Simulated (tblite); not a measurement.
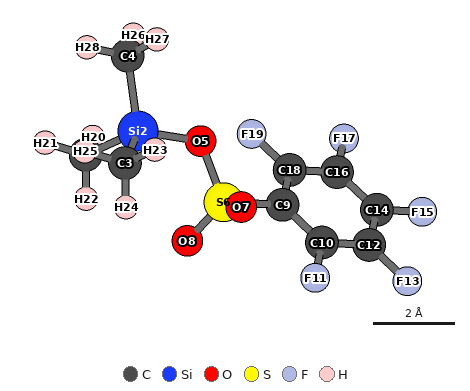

**Figure 1.** The starting structure (ball-and-stick view, seen at a tilt; atoms are numbered from 1 in the order of the input).

Geometry relaxation of C9H9F5O3SSi

- system: C9H9F5O3SSi, SMILES C[Si](C)(C)OS(=O)(=O)c1c(F)c(F)c(F)c(F)c1F
- method: GFN2-xTB geometry optimisation, gas phase (tblite 0.8.0)

**Input file**
```
{"job": {"kind": "relax", "xc": "GFN2-xTB", "basis": "xTB"}, "charge": 0, "multiplicity": 1}
C     -2.795800     1.041500    -1.229300
Si    -2.192600     0.345600     0.403200
C     -2.983400    -1.335500     0.687400
C     -2.845600     1.496100     1.763700
O     -0.522600     0.337000     0.487900
S      0.188900    -0.920500    -0.259500
O      0.081100    -2.060200     0.625400
O     -0.215200    -0.977400    -1.643400
C      1.897700    -0.507300    -0.308700
C      2.829900    -1.526400    -0.414200
F      2.452600    -2.807100    -0.520400
C      4.187400    -1.223300    -0.442000
F      5.089800    -2.204500    -0.541200
C      4.611700     0.098800    -0.368500
F      5.914200     0.397600    -0.391300
C      3.667700     1.117300    -0.264800
F      4.070900     2.395600    -0.208500
C      2.309500     0.813700    -0.245900
F      1.431800     1.827100    -0.179500
H     -2.341700     2.019700    -1.417100
H     -3.889500     1.173600    -1.205200
H     -2.553300     0.378300    -2.058300
H     -2.655700    -1.763400     1.641200
H     -2.742200    -2.032900    -0.121400
H     -4.077500    -1.232600     0.719600
H     -2.453900     2.501100     1.637900
H     -2.539200     1.126900     2.753400
H     -3.937700     1.537900     1.737400
```

The first line tells a small driver script what to run in tblite; the rest is the geometry in Å.

Run on 1 CPU thread, shared host.

Run as:
```bash
OMP_NUM_THREADS=1 python <driver script> task.json out
```

**What the program printed**
```
step      E/eV     max force
  0   -1760.53074    2.208
  1   -1760.67895    1.013
  2   -1760.72367    0.579
  3   -1760.74414    0.643
  4   -1760.77305    0.586
  5   -1760.79928    0.445
  6   -1760.81175    0.356
  7   -1760.82399    0.250
  8   -1760.83043    0.197
  9   -1760.83470    0.144
 10   -1760.83827    0.145
 11   -1760.84222    0.189
 12   -1760.84637    0.211
 13   -1760.85085    0.165
 14   -1760.85572    0.179
 15   -1760.86140    0.184
 16   -1760.86809    0.198
 17   -1760.87473    0.183
 18   -1760.87993    0.165
 19   -1760.88361    0.157
 20   -1760.88649    0.137
 21   -1760.88911    0.108
 22   -1760.89134    0.132
 23   -1760.89306    0.103
 24   -1760.89464    0.091
 25   -1760.89650    0.091
 26   -1760.89860    0.133
 27   -1760.90059    0.124
 28   -1760.90219    0.096
 29   -1760.90337    0.098
 30   -1760.90427    0.077
 31   -1760.90500    0.081
 32   -1760.90568    0.072
 33   -1760.90639    0.084
 34   -1760.90707    0.056
 35   -1760.90759    0.054
 36   -1760.90801    0.049
 37   -1760.90846    0.077
 38   -1760.90904    0.086
 39   -1760.90967    0.065
 40   -1760.91024    0.053
 41   -1760.91079    0.053
 42   -1760.91151    0.085
 43   -1760.91247    0.105
 44   -1760.91355    0.101
 45   -1760.91454    0.091
 46   -1760.91540    0.092
 47   -1760.91623    0.086
 48   -1760.91700    0.062
 49   -1760.91757    0.047
 50   -1760.91797    0.039
 51   -1760.91836    0.044
 52   -1760.91876    0.046
 53   -1760.91909    0.038
 54   -1760.91933    0.027
 55   -1760.91956    0.035
 56   -1760.91985    0.039
 57   -1760.92018    0.046
 58   -1760.92048    0.031
 59   -1760.92073    0.030
 60   -1760.92099    0.038
 61   -1760.92130    0.038
 62   -1760.92164    0.040
 63   -1760.92195    0.042
 64   -1760.92224    0.043
 65   -1760.92253    0.042
 66   -1760.92281    0.038
 67   -1760.92306    0.033
 68   -1760.92329    0.042
 69   -1760.92355    0.047
 70   -1760.92381    0.039
 71   -1760.92400    0.024
 72   -1760.92412    0.027
 73   -1760.92420    0.025
 74   -1760.92429    0.020
 75   -1760.92439    0.020
 76   -1760.92448    0.019
```

**Trajectory as extended XYZ (Å, eV, eV/Å), 8 of the 24 frames kept, from step=0 to step=76**
```
28
Properties=species:S:1:pos:R:3:forces:R:3 step=0 energy=-1760.53074
C    -2.7958    1.0415   -1.2293   -0.3060   0.3430  -0.5220
Si   -2.1926    0.3456    0.4032   -0.4700   0.1200   0.2730
C    -2.9834   -1.3355    0.6874   -0.3010  -0.4620   0.0630
C    -2.8456    1.4961    1.7637    0.3380  -0.1020   0.4850
O    -0.5226    0.3370    0.4879    0.8900  -1.2920  -0.8090
S     0.1889   -0.9205   -0.2595   -2.0650  -0.4280   0.6540
O     0.0811   -2.0602    0.6254   -0.1150   1.1170  -1.2150
O    -0.2152   -0.9774   -1.6434    0.0510  -0.1520   1.3100
C     1.8977   -0.5073   -0.3087    0.5690   0.6420   0.2720
C     2.8299   -1.5264   -0.4142   -0.1560  -0.3200  -0.0780
F     2.4526   -2.8071   -0.5204    0.1110   0.6540   0.0710
C     4.1874   -1.2233   -0.4420    0.4080  -0.3920  -0.0530
F     5.0898   -2.2045   -0.5412   -0.1270   0.1870   0.0040
C     4.6117    0.0988   -0.3685    0.2630   0.1920   0.0610
F     5.9142    0.3976   -0.3913   -0.3490  -0.1170   0.0010
C     3.6677    1.1173   -0.2648    0.2400   0.5640  -0.0700
F     4.0709    2.3956   -0.2085   -0.0780  -0.3660   0.0030
C     2.3095    0.8137   -0.2459   -0.0900   0.2610  -0.0070
F     1.4318    1.8271   -0.1795    0.4090  -0.5290  -0.0470
H    -2.3417    2.0197   -1.4171   -0.1620  -0.2160  -0.1230
H    -3.8895    1.1736   -1.2052    0.5300  -0.0200  -0.0740
H    -2.5533    0.3783   -2.0583    0.0000   0.1580  -0.0100
H    -2.6557   -1.7634    1.6412   -0.1010  -0.0640  -0.3400
H    -2.7422   -2.0329   -0.1214    0.0030   0.0860   0.3260
H    -4.0775   -1.2326    0.7196    0.3930  -0.1250   0.0360
H    -2.4539    2.5011    1.6379   -0.1120  -0.0050   0.1430
H    -2.5392    1.1269    2.7534   -0.2040   0.2990  -0.3100
H    -3.9377    1.5379    1.7374    0.4300  -0.0320  -0.0450
28
Properties=species:S:1:pos:R:3:forces:R:3 step=3 energy=-1760.74414
C    -2.7989    1.0492   -1.2438    0.1090  -0.0310   0.0200
Si   -2.2097    0.3482    0.4088   -0.0770  -0.0590  -0.1060
C    -2.9897   -1.3470    0.6892    0.0410   0.0430   0.0000
C    -2.8312    1.4966    1.7757    0.1750   0.0220   0.0010
O    -0.5050    0.2908    0.4587   -0.4030   0.2290   0.1350
S     0.1437   -0.9108   -0.2381    0.1830  -0.2730  -0.5520
O     0.0646   -2.0494    0.5984   -0.2940  -0.3240   0.0950
O    -0.2306   -0.9879   -1.6129   -0.2690  -0.0860   0.2710
C     1.9039   -0.4927   -0.2942   -0.0740   0.0120   0.1590
C     2.8318   -1.5185   -0.4157   -0.0900   0.1020   0.0280
F     2.4519   -2.7876   -0.5177   -0.0390   0.2030   0.0330
C     4.1936   -1.2264   -0.4433    0.0670  -0.0250  -0.0190
F     5.0928   -2.2039   -0.5421    0.0080   0.0500  -0.0140
C     4.6105    0.1007   -0.3659    0.1700   0.0030   0.0000
F     5.9085    0.3945   -0.3912    0.0040  -0.0280   0.0080
C     3.6765    1.1261   -0.2695    0.1350   0.1210  -0.0440
F     4.0735    2.3945   -0.2078    0.1100   0.0850  -0.0010
C     2.3222    0.8190   -0.2466   -0.0250   0.0130   0.0170
F     1.4411    1.8144   -0.1808    0.0610  -0.0030  -0.0010
H    -2.3472    2.0165   -1.4267    0.0020   0.1070  -0.1760
H    -3.8752    1.1750   -1.2107   -0.0270   0.0540  -0.1070
H    -2.5523    0.3847   -2.0628    0.0480   0.0280  -0.1420
H    -2.6591   -1.7714    1.6302    0.0090  -0.1870   0.0190
H    -2.7404   -2.0343   -0.1101    0.0630  -0.1220   0.0160
H    -4.0682   -1.2403    0.7221   -0.0940  -0.1290   0.0410
H    -2.4582    2.5025    1.6465    0.0310   0.1420   0.1160
H    -2.5451    1.1382    2.7528    0.0230   0.0790   0.2340
H    -3.9162    1.5358    1.7354    0.1530  -0.0300  -0.0290
28
Properties=species:S:1:pos:R:3:forces:R:3 step=7 energy=-1760.82399
C    -2.7894    1.0565   -1.2636   -0.0080   0.0150  -0.0360
Si   -2.2287    0.3433    0.4001   -0.0540   0.0260   0.0380
C    -2.9944   -1.3617    0.6926   -0.0100  -0.0490   0.0060
C    -2.7920    1.5041    1.7913   -0.0450   0.0460   0.0210
O    -0.5424    0.2763    0.4529    0.2080  -0.1340   0.0340
S     0.1208   -0.9419   -0.2419   -0.1340   0.0720   0.1220
O     0.0044   -2.0890    0.5856    0.0200   0.0050   0.0130
O    -0.2980   -1.0173   -1.5978    0.0410  -0.0460  -0.1030
C     1.8965   -0.4801   -0.2643   -0.1080   0.0060  -0.1190
C     2.8324   -1.4922   -0.4065   -0.0260  -0.0290   0.0660
F     2.4367   -2.7519   -0.5108   -0.0380  -0.0980   0.0090
C     4.1996   -1.2178   -0.4450   -0.0110   0.1150   0.0330
F     5.0957   -2.1976   -0.5468   -0.0570   0.0280  -0.0220
C     4.6262    0.1073   -0.3657    0.0140   0.0360  -0.0250
F     5.9242    0.3891   -0.3898    0.0720   0.0070  -0.0020
C     3.6954    1.1398   -0.2778   -0.0370  -0.0320   0.0610
F     4.0984    2.4087   -0.2098    0.0210  -0.0560  -0.0440
C     2.3356    0.8292   -0.2406   -0.0580  -0.0190   0.0450
F     1.4540    1.8190   -0.1811   -0.0160   0.1930   0.0250
H    -2.3499    2.0295   -1.4651    0.0450  -0.0030  -0.0200
H    -3.8665    1.1859   -1.2390   -0.0390   0.0210  -0.1150
H    -2.5417    0.3965   -2.0899    0.0350   0.0150  -0.0150
H    -2.6593   -1.8085    1.6245    0.0190   0.0060   0.0250
H    -2.7284   -2.0551   -0.0992   -0.0090  -0.0050  -0.0390
H    -4.0766   -1.2749    0.7311   -0.0270  -0.1310   0.0000
H    -2.4500    2.5267    1.6750    0.1130  -0.0500   0.0290
H    -2.5404    1.1629    2.7897    0.1060   0.0240  -0.0310
H    -3.8749    1.5298    1.7296   -0.0150   0.0360   0.0430
28
Properties=species:S:1:pos:R:3:forces:R:3 step=19 energy=-1760.88361
C    -2.7684    1.0602   -1.3085    0.0080  -0.0170   0.0270
Si   -2.3083    0.3331    0.3873    0.0660  -0.0150   0.0080
C    -3.0071   -1.4076    0.6826    0.0330   0.0250  -0.0110
C    -2.7373    1.5197    1.8085    0.0170  -0.0130  -0.0100
O    -0.6068    0.2302    0.4624   -0.0210   0.0090   0.0200
S     0.0780   -0.9609   -0.2323    0.0930   0.0090  -0.0510
O     0.0212   -2.1170    0.5904   -0.1050   0.0630   0.0360
O    -0.3282   -1.0545   -1.5942    0.0080  -0.0140   0.0430
C     1.8424   -0.4433   -0.2567   -0.0040   0.0350  -0.0200
C     2.7781   -1.4620   -0.3853   -0.0360   0.0240   0.0560
F     2.3898   -2.7288   -0.4705   -0.0360   0.0720  -0.0380
C     4.1485   -1.1992   -0.4310   -0.0610   0.0230  -0.0010
F     5.0201   -2.1991   -0.5588   -0.0130   0.0880   0.0320
C     4.5921    0.1194   -0.3535    0.0060  -0.0120  -0.1030
F     5.8929    0.3927   -0.4025   -0.0030   0.0010   0.0220
C     3.6648    1.1545   -0.2635   -0.0120  -0.0230   0.0040
F     4.0829    2.4207   -0.2275   -0.0140  -0.0480   0.0220
C     2.2983    0.8651   -0.2195    0.0010  -0.0230   0.0360
F     1.4568    1.8948   -0.1390   -0.0780  -0.1350  -0.0090
H    -2.2873    2.0228   -1.4712    0.0110  -0.0360  -0.0090
H    -3.8407    1.2142   -1.3902    0.0190  -0.0120  -0.0240
H    -2.4574    0.3919   -2.1081    0.0190   0.0300   0.0000
H    -2.6111   -1.8210    1.6084   -0.0170  -0.0250  -0.0270
H    -2.6902   -2.0695   -0.1199   -0.0210  -0.0130   0.0160
H    -4.0926   -1.4325    0.7406    0.0480   0.0100  -0.0150
H    -2.3108    2.5077    1.6684    0.0540  -0.0230   0.0110
H    -2.4174    1.1479    2.7771    0.0380   0.0170  -0.0170
H    -3.8147    1.6372    1.8446    0.0000   0.0010  -0.0010
28
Properties=species:S:1:pos:R:3:forces:R:3 step=37 energy=-1760.90846
C    -2.7254    1.0441   -1.3277   -0.0020   0.0060  -0.0060
Si   -2.3071    0.3251    0.3810    0.0120  -0.0020  -0.0160
C    -2.9928   -1.4221    0.6621   -0.0020   0.0040  -0.0020
C    -2.6596    1.5187    1.8124   -0.0010   0.0050   0.0060
O    -0.6096    0.2570    0.4476   -0.0180  -0.0150   0.0040
S     0.0498   -0.9608   -0.2134    0.0030  -0.0240   0.0170
O    -0.0366   -2.0843    0.6497   -0.0040  -0.0390   0.0040
O    -0.3491   -1.0915   -1.5736   -0.0070  -0.0210   0.0230
C     1.7995   -0.4446   -0.2385    0.0650   0.0210  -0.0340
C     2.7365   -1.4560   -0.3778    0.0220  -0.0170  -0.0090
F     2.3361   -2.7164   -0.4843    0.0130  -0.0160   0.0040
C     4.1036   -1.1842   -0.4296   -0.0020   0.0130  -0.0100
F     4.9902   -2.1708   -0.5502   -0.0190   0.0280  -0.0040
C     4.5370    0.1385   -0.3647    0.0000   0.0000   0.0140
F     5.8356    0.4212   -0.4182   -0.0100  -0.0050   0.0010
C     3.6041    1.1657   -0.2522    0.0100   0.0020  -0.0010
F     4.0146    2.4335   -0.2080   -0.0090  -0.0170   0.0060
C     2.2416    0.8648   -0.1929    0.0170   0.0350  -0.0080
F     1.3860    1.8795   -0.1054   -0.0440  -0.0200   0.0070
H    -2.2385    2.0066   -1.4703   -0.0080   0.0050  -0.0030
H    -3.7926    1.1922   -1.4603    0.0050  -0.0080  -0.0090
H    -2.3705    0.3810   -2.1133   -0.0020  -0.0040   0.0080
H    -2.5912   -1.8504    1.5781   -0.0050   0.0100   0.0010
H    -2.6771   -2.0763   -0.1471   -0.0150   0.0180  -0.0130
H    -4.0769   -1.4542    0.7237    0.0040   0.0130  -0.0070
H    -2.1778    2.4785    1.6566    0.0120   0.0170   0.0080
H    -2.3165    1.1291    2.7657    0.0030  -0.0040   0.0100
H    -3.7261    1.6925    1.8887   -0.0160   0.0150   0.0060
28
Properties=species:S:1:pos:R:3:forces:R:3 step=54 energy=-1760.91933
C    -2.6912    1.0440   -1.3435    0.0040  -0.0020   0.0040
Si   -2.2925    0.3500    0.3813    0.0110  -0.0130   0.0010
C    -3.0193   -1.3834    0.6334   -0.0150   0.0010  -0.0010
C    -2.6036    1.5435    1.8254    0.0070  -0.0050  -0.0040
O    -0.6048    0.1968    0.4709   -0.0050  -0.0180   0.0120
S     0.0476   -1.0354   -0.1711    0.0080   0.0030  -0.0160
O     0.0050   -2.1371    0.7237   -0.0080   0.0250   0.0080
O    -0.3911   -1.2108   -1.5137   -0.0050  -0.0140  -0.0060
C     1.7858   -0.4807   -0.2544    0.0140  -0.0020   0.0180
C     2.7464   -1.4682   -0.4011    0.0060  -0.0020  -0.0190
F     2.3736   -2.7373   -0.5080    0.0140  -0.0060  -0.0050
C     4.1052   -1.1594   -0.4564    0.0010   0.0150   0.0160
F     5.0207   -2.1174   -0.5864   -0.0210   0.0060  -0.0100
C     4.5030    0.1731   -0.3675    0.0090   0.0110   0.0140
F     5.7942    0.4890   -0.4050    0.0140  -0.0050  -0.0110
C     3.5459    1.1755   -0.2411   -0.0010   0.0010   0.0100
F     3.9236    2.4514   -0.1621    0.0070  -0.0050  -0.0140
C     2.1918    0.8397   -0.1917   -0.0030   0.0040  -0.0010
F     1.3096    1.8300   -0.0906   -0.0090   0.0000  -0.0030
H    -2.2415    2.0212   -1.5028    0.0010   0.0020   0.0210
H    -3.7608    1.1435   -1.5009    0.0070   0.0130  -0.0020
H    -2.2981    0.3741   -2.1051    0.0070   0.0030  -0.0010
H    -2.6175   -1.8418    1.5344   -0.0130  -0.0060  -0.0100
H    -2.7243   -2.0167   -0.2002   -0.0090  -0.0100   0.0140
H    -4.1028   -1.3950    0.7010   -0.0130   0.0000   0.0090
H    -2.0781    2.4842    1.6923   -0.0030   0.0000  -0.0230
H    -2.2770    1.1218    2.7717   -0.0140  -0.0090   0.0040
H    -3.6624    1.7617    1.9053    0.0090   0.0110  -0.0030
28
Properties=species:S:1:pos:R:3:forces:R:3 step=73 energy=-1760.92420
C    -2.6561    1.0508   -1.3360    0.0090   0.0020  -0.0030
Si   -2.2934    0.3256    0.3839   -0.0080   0.0020  -0.0090
C    -3.0757   -1.3851    0.6313    0.0010   0.0010   0.0030
C    -2.5778    1.5466    1.8103    0.0010  -0.0030  -0.0010
O    -0.6105    0.1476    0.4855   -0.0020  -0.0010   0.0060
S     0.0576   -1.0812   -0.1448   -0.0100   0.0000   0.0080
O     0.0428   -2.1637    0.7741    0.0060  -0.0080  -0.0040
O    -0.3957   -1.2909   -1.4775    0.0030   0.0040  -0.0070
C     1.7857   -0.4948   -0.2529    0.0130   0.0010   0.0100
C     2.7607   -1.4658   -0.4148    0.0060  -0.0010  -0.0040
F     2.4047   -2.7389   -0.5325    0.0100  -0.0040  -0.0010
C     4.1148   -1.1364   -0.4727   -0.0030   0.0110   0.0030
F     5.0434   -2.0784   -0.6250   -0.0230   0.0010   0.0080
C     4.4948    0.2006   -0.3700   -0.0060   0.0050  -0.0150
F     5.7815    0.5350   -0.4086   -0.0070  -0.0060  -0.0120
C     3.5222    1.1878   -0.2392   -0.0010  -0.0020   0.0100
F     3.8814    2.4693   -0.1638   -0.0030  -0.0080   0.0020
C     2.1730    0.8311   -0.1857    0.0020   0.0060  -0.0040
F     1.2766    1.8082   -0.0800   -0.0060   0.0020   0.0030
H    -2.2103    2.0362   -1.4514    0.0090  -0.0020  -0.0070
H    -3.7209    1.1502   -1.5236    0.0090  -0.0050   0.0110
H    -2.2357    0.4052   -2.1037    0.0020   0.0030  -0.0030
H    -2.6844   -1.8643    1.5258    0.0020   0.0020   0.0020
H    -2.8164   -2.0267   -0.2079   -0.0030   0.0020   0.0030
H    -4.1584   -1.3542    0.7118    0.0020   0.0000   0.0010
H    -2.0053    2.4580    1.6657    0.0040   0.0020   0.0080
H    -2.2864    1.1248    2.7677   -0.0040   0.0010   0.0020
H    -3.6247    1.8199    1.8721   -0.0040  -0.0050  -0.0100
28
Properties=species:S:1:pos:R:3:forces:R:3 step=76 energy=-1760.92448
C    -2.6488    1.0513   -1.3360    0.0000   0.0020  -0.0110
Si   -2.2923    0.3240    0.3839    0.0030   0.0100  -0.0070
C    -3.0813   -1.3835    0.6306    0.0020   0.0020   0.0010
C    -2.5729    1.5474    1.8091   -0.0070   0.0000  -0.0020
O    -0.6111    0.1404    0.4895    0.0110  -0.0100   0.0080
S     0.0585   -1.0875   -0.1406   -0.0030  -0.0100  -0.0020
O     0.0490   -2.1697    0.7787   -0.0010  -0.0020   0.0030
O    -0.3964   -1.3004   -1.4723   -0.0050   0.0090  -0.0100
C     1.7845   -0.4973   -0.2536   -0.0060   0.0120   0.0130
C     2.7617   -1.4653   -0.4176   -0.0150   0.0000   0.0070
F     2.4093   -2.7394   -0.5324    0.0110  -0.0090  -0.0070
C     4.1143   -1.1318   -0.4761   -0.0080  -0.0130   0.0020
F     5.0419   -2.0744   -0.6271    0.0100  -0.0020   0.0010
C     4.4917    0.2055   -0.3736    0.0000  -0.0120  -0.0040
F     5.7779    0.5410   -0.4115   -0.0030   0.0060  -0.0140
C     3.5166    1.1892   -0.2387    0.0100   0.0030  -0.0040
F     3.8731    2.4710   -0.1611   -0.0030   0.0100   0.0040
C     2.1684    0.8294   -0.1856    0.0060   0.0130   0.0080
F     1.2708    1.8049   -0.0751   -0.0110   0.0010  -0.0010
H    -2.2054    2.0378   -1.4504    0.0120   0.0000   0.0010
H    -3.7133    1.1485   -1.5249   -0.0030   0.0000   0.0050
H    -2.2270    0.4082   -2.1049    0.0080  -0.0050   0.0010
H    -2.6904   -1.8653    1.5239    0.0010   0.0020   0.0050
H    -2.8263   -2.0252   -0.2096   -0.0010   0.0000  -0.0010
H    -4.1637   -1.3479    0.7126   -0.0010  -0.0010   0.0030
H    -1.9947    2.4559    1.6665   -0.0040  -0.0090   0.0070
H    -2.2875    1.1241    2.7678   -0.0050   0.0020  -0.0010
H    -3.6190    1.8253    1.8662    0.0020   0.0020  -0.0030
```

**Results in brief**

```json
{"quantity": "outcome", "value": "converged"}
{"quantity": "total energy", "value": "−1760.9245 eV"}
{"quantity": "HOMO", "value": "−11.37 eV"}
{"quantity": "LUMO", "value": "−8.60 eV"}
{"quantity": "point group", "value": "C1"}
{"quantity": "dipole moment", "value": "3.91 D"}
{"quantity": "wall time", "value": "2.6 s"}
{"quantity": "peak memory", "value": "0.18 GiB"}
```

Hardware used: one thread of Arm Neoverse N1. The machine was shared with other jobs.
